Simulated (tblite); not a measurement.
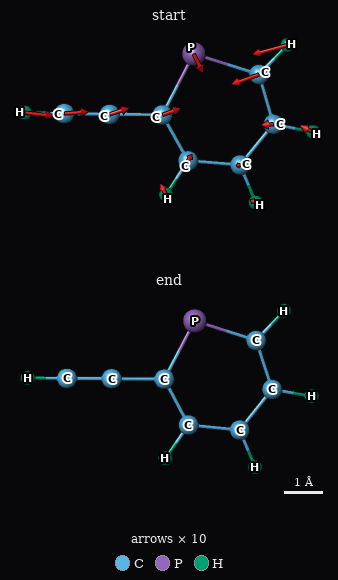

The structure of C$_{7}$H$_{5}$P before (top) and after (bottom) a relaxation, at one scale. The red arrows give the displacements, magnified 10 times.

A ball-and-stick model, seen face on.

Level of theory: GFN2-xTB geometry optimisation, gas phase (tblite). 

Summarise the run.

After 17 geometry steps the energy has fallen by 27.9 kJ/mol. The largest move after the best rigid fit is that of an H atom, 0.10 Å. Largest moves by element: H 0.10 Å, C 0.08 Å, P 0.06 Å. Among the contacts that change: C–P 1.841 → 1.734 Å, C–P 1.831 → 1.754 Å, C–C 1.403 → 1.382 Å, C–C 1.216 → 1.202 Å. Bond angles that change, for instance: C–C–P 123.9° → 126.0°. The run took 0.11 s on 1 thread of Arm Neoverse V1, with other jobs on the host.
